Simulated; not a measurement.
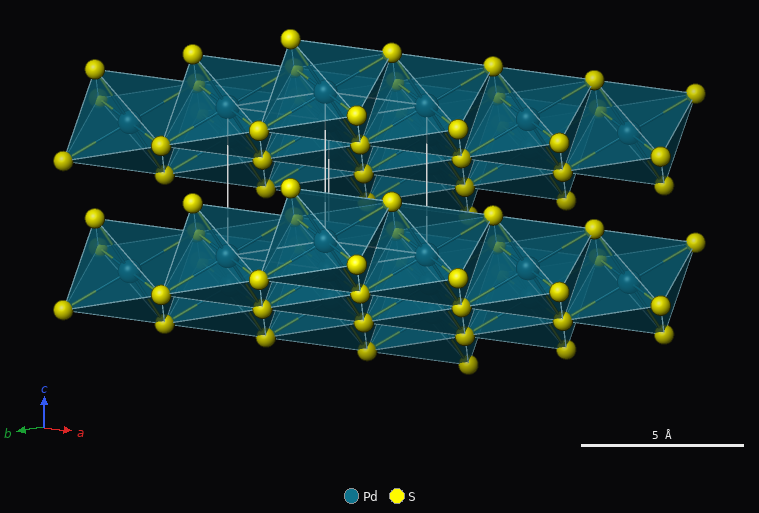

**Figure 1.** The structure as given in the input (polyhedral view of the cell of the calculation, repeated 3 × 2 × 1, seen at an oblique angle; polyhedra are completed across the faces of the cell). An atom can appear more than once, as a periodic image.

**Run report: PdS$_{2}$, single-point calculation**

The run: single-point calculation of PdS$_{2}$ (P-3m1, 3 atoms in the cell). Method and program: DFT, PBE, plane waves, PAW, no spin polarisation.

The structure was built on a prototype by a generator. The geometry comes from this level: r2scan-rvv10. It belongs to a series of runs on one base structure; here: drawn settings.

### The program's output
```
Engine: dft, aarch64-unknown-linux-gnu
Pseudopotentials: kind: paw
Pseudopotential: Pd, paw, valence charge 18, recommended cutoff 420 eV (normal), Pd.paw
Pseudopotential: S, paw, valence charge 6, recommended cutoff 420 eV (normal), S.paw
Functional definition: PBE
  parameter kappa = 0.804
  parameter beta = 0.06672455060314922
  exchange = pbe_x(kappa = kappa, mu = beta*pi^2/3)
  correlation = pbe_c(beta = beta)
Crystal: 3 atoms, lattice volume = 52.310 Å³
Basis set: ecut = 420 eV, 993 PW (Γ)
Bands: 19, of which v1, the nominal top of the filled ones, is band 15 counted from 1 (14 counted from 0)
Symmetry: 12 space group operations
Space group: P-3m1 (ITA 164), of the structure as read, at distance tolerance 3.7e-5 Å
k-points: 24 of 144
Non-local potential: Pd, projectors of the file, l = 0: 2, l = 1: 2, l = 2: 2, l = 3: 1
Non-local potential: S, projectors of the file, l = 0: 2, l = 1: 2, l = 2: 2
PAW form: soft (Blöchl's): semilocal exchange-correlation on the pseudo side does not see the compensation charge
PAW one-centre angular grid: Pd, 590 points (default); XC on 64 Gauss nodes
PAW one-centre angular grid: S, 110 points (default); XC on 64 Gauss nodes
Initial density: superposition of atomic densities (neutral atoms: chi_scale 0, normalization atom), corrected by the library's trained network
Initial wavefunctions: pseudopotential atomic-orbital guess
Functional: x = pbe(κ = 0.804, μ = 0.2195149727645171), c = pbe(β = 0.06672455060314922)
SCF iter   1: F=—  HF=-8777.466713 eV  |F-HF|=—  |Δ(HF+E_count)|=         —  Δρ=2.34e-3  dr2=2.31e-3  ethr=1.77e-3  ⟨swp⟩=5.5  Hψ=2267  notcnv=0
preconditioner: auto → Kerker (q_TF=auto, 2.487 Å⁻¹)  [metal: Δε(μ)=0.098 eV  Ē_g=9.415 eV  σ=0.020 eV  W_gap=0.50  n_scr=20 (ndim 8)  ℏωp=24.1 eV  f_vac=0.006  D(μ)=1.13/eV (n_scr^D=2)]
SCF iter   2: F=—  HF=-8777.467355 eV  |F-HF|=—  |Δ(HF+E_count)|=   6.42e-4  Δρ=1.19e-3  dr2=6.32e-4  ethr=7.69e-6  ⟨swp⟩=2.1  Hψ=1010  notcnv=0
preconditioner: auto → Resta (q_TF=auto, 2.487 Å⁻¹)  ε∞=7.5  [insulator: Δε(μ)=0.103 eV  Ē_g=9.415 eV  σ=0.020 eV  W_gap=0.50  n_scr=20 (ndim 8)  ℏωp=24.1 eV  f_vac=0.006  D(μ)=1.13/eV (n_scr^D=2)  ε∞_Penn≈7.5]
SCF iter   3: F=—  HF=-8777.467643 eV  |F-HF|=—  |Δ(HF+E_count)|=   2.88e-4  Δρ=3.38e-4  dr2=1.17e-4  ethr=2.11e-6  ⟨swp⟩=2.0  Hψ=766  notcnv=0
SCF iter   4: F=—  HF=-8777.467634 eV  |F-HF|=—  |Δ(HF+E_count)|=   9.21e-6  Δρ=1.19e-4  dr2=1.39e-5  ethr=3.89e-7  ⟨swp⟩=1.5  Hψ=563  notcnv=0
SCF iter   5: F=—  HF=-8777.467641 eV  |F-HF|=—  |Δ(HF+E_count)|=   6.72e-6  Δρ=3.18e-5  dr2=4.70e-7  ethr=4.63e-8  ⟨swp⟩=2.1  Hψ=630  notcnv=0
SCF iter   6: F=—  HF=-8777.467639 eV  |F-HF|=—  |Δ(HF+E_count)|=   1.40e-6  Δρ=1.15e-5  dr2=6.63e-8  ethr=1.57e-9  ⟨swp⟩=2.7  Hψ=754  notcnv=0
SCF iter   7: F=—  HF=-8777.467639 eV  |F-HF|=—  |Δ(HF+E_count)|=   1.60e-8  Δρ=1.99e-6  dr2=2.05e-9  ethr=2.21e-10  ⟨swp⟩=2.5  Hψ=705  notcnv=0
SCF iter   8: F=—  HF=-8777.467639 eV  |F-HF|=—  |Δ(HF+E_count)|=   1.84e-9  Δρ=3.38e-7  dr2=8.31e-11  ethr=6.83e-12  ⟨swp⟩=2.0  Hψ=718  notcnv=0
SCF iter   9: F=-8777.467639 eV  HF=-8777.467639 eV  |F-HF|=3.64e-12  |Δ(HF+E_count)|=  1.06e-10  Δρ=9.54e-8  dr2=7.05e-12  ethr=1.00e-12  ⟨swp⟩=3.0  Hψ=1103  notcnv=0
SCF 1 converged in 9 iterations: F = -8777.467639 eV  dr2 = 7.05e-12
  greatest PAW one-centre occupation: 0.999 electrons in one spin orbital (limit 2), on the Pd atom at site 0 (counted from 0), in its partial waves of l = 0
NSCF: frozen V_eff on 24 k-points
SCF converged after 9 iterations
Free energy (F): -8777.467639 eV
Harris-Foulkes:  -8777.467639 eV  (|F-HF|=3.64e-12)
Internal energy: -8777.466309 eV  (E = F + TS)
E sigma→0 (E₀):  -8777.466974 eV
Entropy (-TS):   -0.001330 eV (-0.443 meV/atom)
Fermi energy:    10.782806 eV
--- Per-component energies (eV) ---
  E_band       = -279.238858
  E_kinetic    = 723.738950
  E_local      = -3174.143836  (includes V_loc(G=0)·N_el)
  E_nonlocal   = 272.917346
  E_hartree    = 1310.518727
  E_xc         = -362.379392
  E_vxc        = -385.965115  (∫ρ·V_xc dr)
  E_paw        = -4949.137843  (= ΣΔE_a)
  E_vpaw       = -336.823964  (= ΣTr[D̂ρ^β])
  E_aug_tail   = 0.000216  (compensation charges beyond the density's cutoff)
  E_ewald      = -2598.980476
  E_smearing   = -0.001330  (= −TS)
  E_closure    = 0.000000  (closes the sum)
  Σ components = -8777.467639   (vs F -8777.467639, Δ=0.00e0)
--- Band table (eV; the first three rows and the last of 24) ---
  k-point 0: bands = ["-75.0342", "-40.7587", "-40.7587", "-40.6718", "-4.2026", "-1.2521", "4.0314", "4.6954", "4.6954", "6.9937", "6.9937", "8.5705", "9.8980", "9.8980", "11.3076", "11.8592", "11.8592", "15.2370", "17.0187"]
  k-point 1: bands = ["-75.0342", "-40.7587", "-40.7587", "-40.6719", "-3.9249", "-1.8714", "4.7244", "4.7244", "4.8370", "6.9754", "6.9754", "8.4433", "9.6150", "9.6150", "10.4787", "12.2981", "12.2981", "15.8221", "17.8279"]
  k-point 2: bands = ["-75.0342", "-40.7587", "-40.7587", "-40.6719", "-3.3805", "-2.6973", "4.7540", "4.7540", "5.8336", "6.9593", "6.9593", "8.0553", "9.3871", "9.3871", "9.7668", "12.7091", "12.7091", "16.7685", "18.2822"]
  k-point 23: bands = ["-75.0334", "-40.7713", "-40.7713", "-40.6693", "-2.1359", "-2.1359", "4.6601", "4.6601", "5.9006", "6.5407", "6.5407", "6.8226", "7.3384", "8.3656", "8.3656", "12.5965", "12.5965", "18.9484", "18.9484"]
```

### File optics_head.txt
```
# E[eV]	eps2_interband_xx	eps2_interband_yy	eps2_interband_zz	eps2_interband_xy	eps2_interband_xz	eps2_interband_yz	eps1_interband_xx	eps1_interband_yy	eps1_interband_zz	eps1_interband_xy	eps1_interband_xz	eps1_interband_yz	eps2_xx	eps2_yy	eps2_zz	eps2_xy	eps2_xz	eps2_yz	eps1_xx	eps1_yy	eps1_zz	eps1
# format = dft-optics/6
# intraband_term = drude
# n_periodic_directions = 3
# eps1_interband_at_0(xx yy zz xy xz yz) = 44.050908 44.050908 30.772464 0.000000 -0.000000 -0.000000
# eps1_interband_at_0_completed(xx yy zz) = 44.061842 44.061842 30.783448
# k_sum = mesh_points (output.optics.kdotp_interpolation: off)
# f_sum_interband_n_eff(xx yy zz) = 23.853343 23.853343 23.747110
# f_sum_interband_n_eff_momentum_only(xx yy zz) = 21.652090 21.652090 21.460522
# fermi_ev = 10.782806
# fermi_mp_grid = 6 6 4
# fermi_mp_shift = 0 0 0
# occupation_method = fermi_dirac
# smearing_width_ev = 2e-2
# intraband_participation_number = 6.198259 of 144 mesh points
# drude_damping_ev = 2e-2
# drude_plasma_energy_squared_ev2(xx yy zz xy xz yz) = 7.826249 7.826249 9.259701 0.000000 0.000000 -0.000000
# drude_plasma_energy_ev(xx yy zz) = 2.797543 2.797543 3.042976
# intraband_mesh_error_estimate(xx yy zz lowest highest) = -0.191832 -0.191832 -0.385995 -0.385995 -0.191832
# f_sum_intraband_n_eff(xx yy zz) = 0.296906 0.296906 0.351288
# unresolved_interband_energy_squared_ev2(xx yy zz xy xz yz) = 0.008473 0.008473 0.000000 0.000000 -0.000000 0.000000
# f_sum_unresolved_interband_n_eff(xx yy zz) = 0.000321 0.000321 0.000000
# f_sum_n_eff(xx yy zz) = 24.150571 24.150571 24.098398 of n_electrons = 30.000000
# loss_f_sum_n_eff(xx yy zz) = 24.150544 24.150544 24.098366
# perfect_screening_sum(xx yy zz) = 1.000000 1.000000 1.000000
# perfect_screening_sum_on_rows(xx yy zz) = 1.018646 1.018646 0.992232
# perfect_screening_limit(xx yy zz) = 1.000000 1.000000 1.000000
# the maxima of the summed bands' own loss function (the loss_summed_bands columns) are measured between the rows too: peak_sampling_summed_bands says what part of their heights the rows count for, and missed_extrema_summed_bands lists those of which they count for under four fifths, the half width
# peak_sampling_summed_bands_xx(least_part_sampled least_sampled_at_ev n_extrema n_missed) = 9.081062e-1 0.39225036095585764 7 0
# peak_sampling_summed_bands_yy(least_part_sampled least_sampled_at_ev n_extrema n_missed) = 9.081062e-1 0.39225036095585764 7 0
# peak_sampling_summed_bands_zz(least_part_sampled least_sampled_at_ev n_extrema n_missed) = 2.499063e-1 0.5033680142352545 11 1
# missed_extrema_summed_bands_zz_0(kind at_ev height curvature_half_width_ev lorentzian_area_ev part_sampled) = finite 0.5033680142352545 1.101258e-1 5.577656e-2 1.929703e-2 2.499063e-1
# peak_sampling_completed and missed_extrema_completed say the same of the loss function that is bounded in the bands left out (the loss_completed columns), of its maxima between two points that are bounded alone
# peak_sampling_completed_xx(least_part_sampled least_sampled_at_ev n_extrema n_missed) = 9.072551e-1 0.3922132555055438 7 0
# peak_sampling_completed_yy(least_part_sampled least_sampled_at_ev n_extrema n_missed) = 9.072551e-1 0.3922132555055438 7 0
# peak_sampling_completed_zz(least_part_sampled least_sampled_at_ev n_extrema n_missed) = 2.494484e-1 0.5033022560105345 11 1
# missed_extrema_completed_zz_0(kind at_ev height curvature_half_width_ev lorentzian_area_ev part_sampled) = finite 0.5033022560105345 1.101483e-1 5.574635e-2 1.929053e-2 2.494484e-1
# n_bands = 79
# n_bands_set_by = photon_energy
# the loss_summed_bands columns' heights are not shown to be converged in n_bands (drawn for output.optics.bands)
# valid_up_to_ev = 53.819714
# evaluated_top_ev = 144.800000
# all_electron_strengths = true
# band_completion = completed
# the eps1, eps2 and loss_summed_bands columns, and eps_inf_summed_bands or eps1_interband_at_0, are the summed bands' own on every row. eps_inf is eps_inf_completed where that is given along all three axes. loss_summed_bands is the loss function of that eps1 and eps2 (beside carriers the total's).
# response = whole
# tolerance = 0.01
# method = lanczos_chains
# lanczos_steps = 4
# chains_run = together
# ended_by = wanted_rows_settled
# boundable_up_to_ev = 53.456817
# wanted_up_to_ev = 36.595242
# the run works to bound the rows up to wanted_up_to_ev and no higher ones, so that a peak of the completed columns over that energy may read nan with no warning: a higher spectra_wanted_up_to under output.optics.bands (a deck at auto types it in the place of auto) has the run work for it too
# bound_at_0(xx yy zz) = bounded bounded bounded
# rows_by_bound_xx(bounded bounds_too_wide limited_by_band_error limited_by_mesh_spread above_boundable_range not_finite) = 100 0 0 0 0 0
# rows_by_bound_yy(bounded bounds_too_wide limited_by_band_error limited_by_mesh_spread above_boundable_range not_finite) = 100 0 0 0 0 0
# rows_by_bound_zz(bounded bounds_too_wide limited_by_band_error limited_by_mesh_spread above_boundable_range not_finite) = 100 0 0 0 0 0
# bounded_ranges_ev_xx = 0.200000-20.000000
# bounded_ranges_ev_yy = 0.200000-20.000000
# bounded_ranges_ev_zz = 0.200000-20.000000
```

The run was set up as follows.

### Input
```yaml
crystal:
  lattice:
    - [3.5597704301, 0.0, 0.0]
    - [-1.7798852151, 3.0828516241, 0.0]
    - [0.0, 0.0, 4.7665702726]
  atoms:
    - { symbol: Pd, position: [0.0, 0.0, 0.0] }
    - { symbol: S, position: [0.3333333333, 0.6666666667, 0.2582536231] }
    - { symbol: S, position: [0.6666666667, 0.3333333333, 0.7417463769] }
kpoints:
  mp_grid: { grid: [6, 6, 4] }
hamiltonian:
  xc: pbe
scf:
  occupations: { method: fermi_dirac, width: 0.02 }
output:
  optics:
    e_range: [0, 20]
    de: 0.2
    sigma: 0.4
    scissors: 0
    scheme: gaussian
    drude_damping: 0.02
    bands: auto
    kdotp_interpolation: "off"
```

Run as:
```bash
dft run input.yaml --threads 4 --pin off --max-ram 3686MiB --backend cpu --events-out ev --progress --plain --runs-dir out
```

### Results in brief

```json
{"quantity": "outcome", "value": "converged"}
{"quantity": "space group (tolerance 0.01 Å)", "value": "P-3m1 (164)"}
{"quantity": "electrons treated", "value": "30"}
{"quantity": "free energy", "value": "−8777.4676 eV"}
{"quantity": "Fermi energy", "value": "10.783 eV"}
{"quantity": "band gap", "value": "none (metallic)"}
{"quantity": "hardware", "value": "4 threads of Arm Neoverse V2, 24 GiB of memory available, shared host"}
{"quantity": "wall time", "value": "2.8 s (CPU time 9.6 s)"}
{"quantity": "peak memory", "value": "0.4 GiB"}
```

Settings chosen away from the usual ones: drawn settings. The program warns: the optical spectrum is taken on partly filled bands.
